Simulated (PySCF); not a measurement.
```xyz
19
charge 0, multiplicity 2
C    -2.5457    0.0698    0.5240
C    -1.6353    0.0343   -0.7033
C    -0.1762   -0.0837   -0.3814
C     0.5560   -1.1934   -0.7163
C     1.9361   -1.3087   -0.4228
C     2.6044   -0.2429    0.2277
C     1.9353    0.8919    0.5883
C     0.4744    1.0635    0.3350
H    -2.4078   -0.8313    1.1414
H    -2.3422    0.9446    1.1607
H    -3.6044    0.1198    0.2275
H    -1.7998    0.9547   -1.2954
H    -1.9287   -0.8061   -1.3525
H     0.0545   -2.0158   -1.2364
H     2.4822   -2.2102   -0.7066
H     3.6736   -0.3301    0.4397
H     2.4656    1.7086    1.0860
H    -0.0497    1.2490    1.2985
H     0.2880    2.0044   -0.2289
```

What structure does this define?

It has 19 atoms: 8 carbon and 11 hydrogen (C8H11). SMILES: `CCC1=C[CH]C=CC1`. Independent rings (smallest set): 1 of 6 members. Among its groups: alkene. The point group is C1. It is an open-shell species. Coordination: 3 C tetrahedral; 5 C trigonal planar.

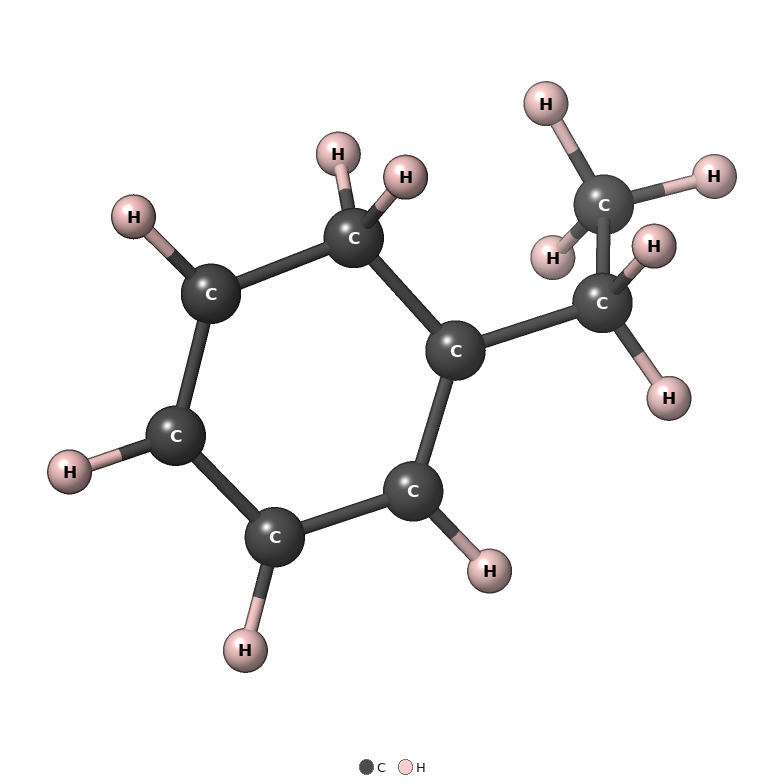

Figure drawn from computed geometries.

Cost: the calculation behind this (19 atoms in its input) took 2.3 min (wall time) on one thread (processor not recorded).
